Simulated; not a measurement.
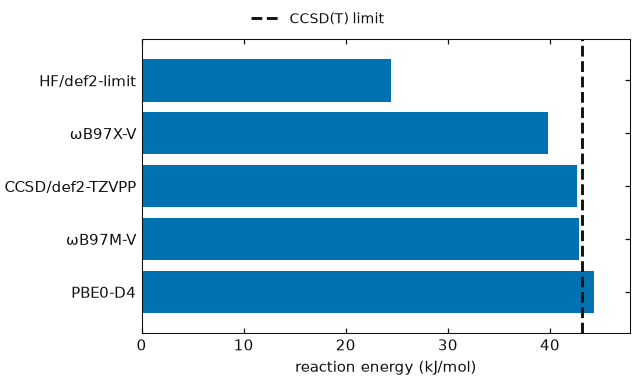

Electronic reaction energy of C₃H₃Cl₂F₃ (FC(F)(F)CC(Cl)Cl) + InHOF₂ ([OH][In]([F])[F]) → C₂H₂F₅InO ([F][In]([F])[O]CC(F)(F)F) + CH₂Cl₂ (ClCCl) (SMILES in brackets) at several levels (functionals in def2-TZVPP unless a basis is named), isolated molecules at PBE0-D4 triple-zeta geometries, minima by their frequencies, no zero-point or thermal terms. The line is frozen-core CCSD(T) at the basis limit (MP2 extrapolated from triple and quadruple zeta, plus CCSD(T) less MP2 in a smaller set). The distance of CCSD/def2-TZVPP to the limit includes basis error. Core potentials past Kr.

### Which level comes closest to the line (CCSD(T) limit), and which misses most?

Closest ωB97M-V (42.8 kJ/mol), against 43.2 kJ/mol; farthest HF/def2-limit (24.4 kJ/mol).

### Give the values.

```csv
level,kJ/mol,less CCSD(T) limit
HF/def2-limit,24.4,−18.8
ωB97X-V,39.8,−3.3
CCSD/def2-TZVPP,42.7,−0.5
ωB97M-V,42.8,−0.4
PBE0-D4,44.3,1.1
CCSD(T) limit,43.2,0.0
```

Known limits of this run: outer-core shells are correlated without core-valence functions, which makes the correlated values less sure; spin-orbit coupling is left out, and with In it can shift these values; one conformer of each flexible molecule.
